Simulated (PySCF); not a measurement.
# FCI/STO-3G run of CaCl (calcium monochloride)

What is the energy change on altering one bond length of CaCl (calcium monochloride) at FCI/STO-3G? The job is set up through a Python script.

Program for the calculation: PySCF 2.14.0.

15 further runs of the same task are left out: 15 set aside as unsound or not needed.

**1. The structure to begin with**

CaCl: 2 atoms, total charge 0, spin state doublet. SMILES: `[Cl][Ca]`. The coordinates come from a PBE0-D4/def2-TZVP relaxation.

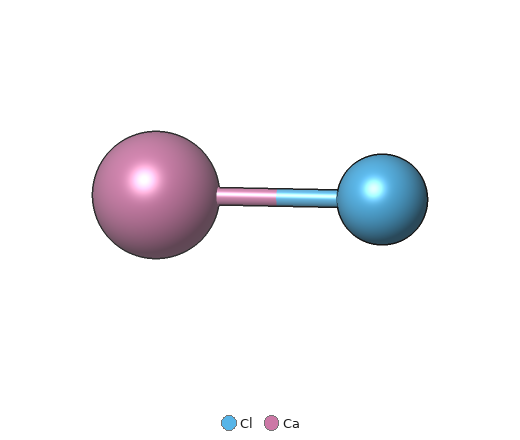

The structure, seen from a chosen angle (chlorine blue, calcium pink).

**2. A single-point energy at FCI/STO-3G**

Contents of job.py:

```python
from pyscf import gto, mcscf

mol = gto.M(
    atom='''
Cl     0.000000     0.000000    -0.032760
Ca     0.000000     0.000000     2.397140
''',
    max_memory=1860,
    spin=1,
    basis='sto-3g',
    verbose=4,
)

mf = mol.ROHF()
mf.conv_tol = 1e-10
mf.kernel()
if not mf.converged:
    mf = mf.newton().run(mf.mo_coeff, mf.mo_occ)

cas = mcscf.CASCI(mf, mf.mo_coeff.shape[-1] - 10, (mol.nelec[0] - 10, mol.nelec[1] - 10))  # full CI above the frozen core
cas.fix_spin_(ss=0.75)
cas.kernel()
energy = cas.e_tot
print('Final energy', energy)
```

On the command line:

```bash
$ OMP_NUM_THREADS=1 python job.py
```

Log:

```text
PySCF version 2.14.0

[INPUT] num. atoms = 2
[INPUT] num. electrons = 37
[INPUT] charge = 0
[INPUT] spin (= nelec alpha-beta = 2S) = 1
[INPUT] symmetry False subgroup None
[INPUT] Mole.unit = angstrom
[INPUT] Symbol           X                Y                Z      unit          X                Y                Z       unit  Magmom
[INPUT]  1 Cl     0.000000000000   0.000000000000  -0.032760000000 AA    0.000000000000   0.000000000000  -0.061907427841 Bohr   0.0
[INPUT]  2 Ca     0.000000000000   0.000000000000   2.397140000000 AA    0.000000000000   0.000000000000   4.529938082240 Bohr   0.0

nuclear repulsion = 74.0443029395449
number of shells = 12
number of NR pGTOs = 66
number of NR cGTOs = 22
basis = sto-3g
ecp = {}

******** <class 'pyscf.scf.rohf.ROHF'> ********
method = ROHF
initial guess = minao
damping factor = 0
level_shift factor = 0
DIIS = <class 'pyscf.scf.diis.CDIIS'>
diis_start_cycle = 1
diis_space = 8
diis_damp = 0
SCF conv_tol = 1e-10
SCF conv_tol_grad = None
SCF max_cycles = 50
direct_scf = True
direct_scf_tol = 1e-13
num. doubly occ = 18  num. singly occ = 1
Set gradient conv threshold to 1e-05
init E= -1123.78036045432
  HOMO = -0.134644319233816  LUMO = 0.149097003967717  gap/eV = 7.72099
cycle= 1 E= -1124.57733151111  delta_E= -0.797  |g|= 0.148  |ddm|= 1.47
  HOMO = -0.0614694896258752  LUMO = 0.185914787599284  gap/eV = 6.73167
cycle= 2 E= -1124.61332826502  delta_E= -0.036  |g|= 0.0249  |ddm|= 0.688
  HOMO = -0.043676720206443  LUMO = 0.198084775616476  gap/eV = 6.57867
cycle= 3 E= -1124.61522642126  delta_E= -0.0019  |g|= 0.00725  |ddm|= 0.14
  HOMO = -0.0429821080319616  LUMO = 0.1980762767956  gap/eV = 6.55953
cycle= 4 E= -1124.61538796359  delta_E= -0.000162  |g|= 0.000728  |ddm|= 0.0576
  HOMO = -0.0424365152071683  LUMO = 0.198095103461466  gap/eV = 6.54520
cycle= 5 E= -1124.61538847553  delta_E= -5.12e-07  |g|= 0.000118  |ddm|= 0.00208
  HOMO = -0.0424785785082827  LUMO = 0.198097007078952  gap/eV = 6.54640
cycle= 6 E= -1124.61538851128  delta_E= -3.58e-08  |g|= 2.1e-05  |ddm|= 0.000942
  HOMO = -0.042471153054551  LUMO = 0.198097664001299  gap/eV = 6.54621
cycle= 7 E= -1124.61538851233  delta_E= -1.04e-09  |g|= 5.35e-06  |ddm|= 0.00012
  HOMO = -0.0424716807008019  LUMO = 0.198097713809563  gap/eV = 6.54623
cycle= 8 E= -1124.61538851237  delta_E= -4.16e-11  |g|= 1.91e-07  |ddm|= 2.44e-05
  HOMO = -0.0424718328470898  LUMO = 0.198097721676787  gap/eV = 6.54623
Extra cycle  E= -1124.61538851237  delta_E= -6.82e-13  |g|= 3.46e-08  |ddm|= 7.85e-07
converged SCF energy = -1124.61538851237

******** <class 'pyscf.mcscf.casci.CASCI'> ********
CAS (9e+8e, 12o), ncore = 10, nvir = 0
natorb = False
canonicalization = True
sorting_mo_energy = False
******** <class 'pyscf.fci.addons.SpinPenaltyFCISolver'> ********
max. cycles = 200
conv_tol = 1e-08
davidson only = True
linear dependence = 1e-12
level shift = 0.001
max iter space = 12
nroots = 1
pspace_size = 400
spin = None
Density matrix diagonal elements [1.99984441 1.99924571 1.99884344 1.99884344 1.99896975 1.98007507
 1.9918858  1.9918858  1.00123555 0.01258294 0.01258294 0.01400516]
CASCI converged
CASCI E = -1124.63159117242  E(CI) = -65.9141169685543  S^2 = 0.7500000
Final energy -1124.631591172422
```

Wall time 3 s (1 thread of Arm Neoverse V1, shared host); peak memory 0.14 GiB.

**3. The distorted shape**

Contents of run.py:

```python
from pyscf import gto, scf, mcscf

mol = gto.M(
    atom='''
Cl     0.000000     0.000000    -1.247660
Ca     0.000000     0.000000     2.397140
''',
    max_memory=1860,
    basis='sto-3g',
    spin=1,
    verbose=3,
)

calc0 = scf.ROHF(mol)
calc0.conv_tol = 1e-10
calc0.kernel()
if not calc0.converged:
    calc0 = calc0.newton().run(calc0.mo_coeff, calc0.mo_occ)

cas = mcscf.CASCI(calc0, calc0.mo_coeff.shape[-1] - 10, (mol.nelec[0] - 10, mol.nelec[1] - 10))  # full CI above the frozen core
cas.fix_spin_(ss=0.75)
cas.kernel()
energy = cas.e_tot
print('E = %.10f Eh' % energy)
```

On the command line:

```bash
$ OMP_NUM_THREADS=1 python run.py
```

Log:

```text
converged SCF energy = -1124.5366750881
CASCI E = -1124.57518632136  E(CI) = -60.7780998669839  S^2 = 0.7500000
E = -1124.5751863214 Eh
```

Wall time 3.6 s (1 thread of Arm Neoverse V1, shared host); peak memory 0.14 GiB.

**4. Summary of results**

At FCI/STO-3G, 10 core orbitals frozen:

| quantity | value |
| --- | --- |
| first shape: total energy | -1124.63159 Eh |
| first shape: dipole moment (Hartree–Fock density) | 5.04 D |
| first shape: correlation energy (10 core orbitals frozen) | -16.2 mEh |
| distorted shape: total energy | -1124.57519 Eh |
| distorted shape: dipole moment (Hartree–Fock density) | 8.61 D |
| distorted shape: correlation energy (10 core orbitals frozen) | -38.5 mEh |
| energy change with the Cl1–Ca2 bond stretched from 2.430 to 3.645 Å | 1.535 eV |

**Reading.** With the Cl1–Ca2 bond stretched from 2.430 to 3.645 Å the energy rises by 1.53 eV (35 kcal/mol). The first shape isn't relaxed at this level, so the change isn't measured from a minimum. The minimal basis adds a large error of its own.
